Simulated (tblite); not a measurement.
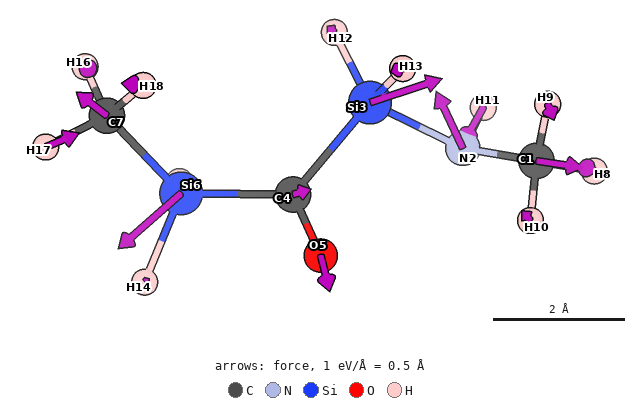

Starting geometry of C₃H₁₁NOSi₂ with the computed forces as purple arrows. Style: ball-and-stick. Shown face on.

These are results of GFN2-xTB geometry optimisation, gas phase in tblite, not measurements. 

**What follows when this structure is relaxed?**

It isn't relaxed: the largest force vector, on a Si atom, is 2.92 eV/Å. The final displacements have little in common with the starting forces (cosine between the two patterns 0.23). The energy falls by 0.781 eV in 179 geometry steps. The atom that moves furthest after the best rigid fit is an H atom (1.02 Å). By element the largest moves are H 1.02 Å, N 0.64 Å, O 0.45 Å, Si 0.30 Å, C 0.18 Å. Among the contacts that change: C–Si 1.831 → 1.934 Å, C–Si 1.854 → 1.947 Å, N–Si 1.791 → 1.718 Å, H–N 1.069 → 1.010 Å. Among the angles between lasting bonds that change: C–N–Si 112.5° → 122.5°, N–Si–C 106.1° → 113.3°, H–Si–H 104.8° → 110.9°. Among other motions, groups turn about C–Si by about 55°, C–Si by about 20°, C–Si by about 20°.

The GFN2-xTB geometry optimisation behind this (18 atoms in its input) took 2.2 s on one thread of Arm Neoverse N1, with a peak memory of 0.18 GiB. The host was shared with other jobs, which can slow a run.
